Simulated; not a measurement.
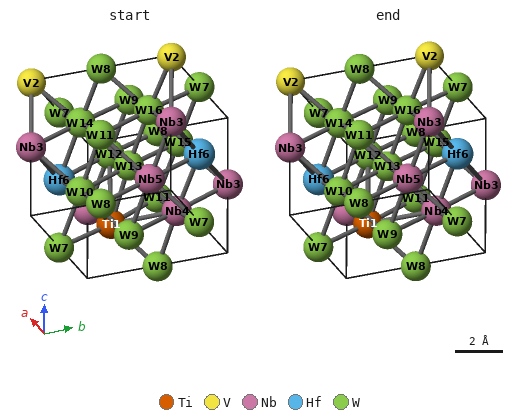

The structure of solid HfTiNb3VW10 (a generated structure, set up in P1) (coarse preliminary run) before (left) and after (right) a relaxation, at one scale.

A ball-and-stick model of the cell of the calculation, seen from a free direction.

Case: elements placed on the bcc lattice at random, relaxed further on a centred mesh.

Level of theory: DFT PBE, scalar-relativistic, plane waves, PAW. (plane-wave cutoff 420 eV; k-point mesh 3 × 3 × 3; occupations gaussian; smearing width 0.1 eV; no spin polarisation; cell and atoms relaxed; force threshold 0.04 eV/Å; at most 25 steps)

### What changed between the two?

Ti1 moves most relative to the cell: 0.094 Å roughly along [0 −2 1]. Largest moves by element: Ti 0.094 Å, Nb 0.060 Å, V 0.055 Å, W 0.029 Å, Hf 0.018 Å. The volume changes by −1.2 %, with a 6.395 → 6.416 Å (+0.3 %), b 6.471 → 6.424 Å (−0.7 %), c 6.492 → 6.443 Å (−0.8 %), α 90.2° → 89.9°, β 90.3° → 90.0°, γ 90.0° → 89.9°. Among the contacts that change: Ti1–Nb4 3.435 → 3.265 Å, Ti1–Nb4 (another image) 3.037 → 3.159 Å, Ti1–Nb3 2.940 → 2.824 Å, Ti1–Hf6 2.920 → 2.828 Å. The space group stays P1 (No. 1). The energy falls by 0.177 eV per cell of the calculation in 3 accepted moves (5 points after the start). The largest force component goes from 1.1 to 0.01 eV/Å. Pressure: −1.89 GPa at the start and 0.02 GPa at the end. The line search rejected the trial step at point 1 of the run, counted from 0. At 1 point the geometry stayed and the basis and grid were re-selected for the new cell (energy shift of 1.1 meV per cell of the calculation at most each time).

Run time: a run of the PBE cell relaxation behind this (16 atoms in its input) took 1.7 min on 4 threads of Intel Xeon Platinum 8375C (Ice Lake), with a peak memory of 1.4 GiB. Launch command: `dft run input.yaml --threads 4 --pin off --max-ram 9216MiB --backend cpu --events-out ev --progress --plain --runs-dir out`. The host was shared with other jobs. The program was a development build.
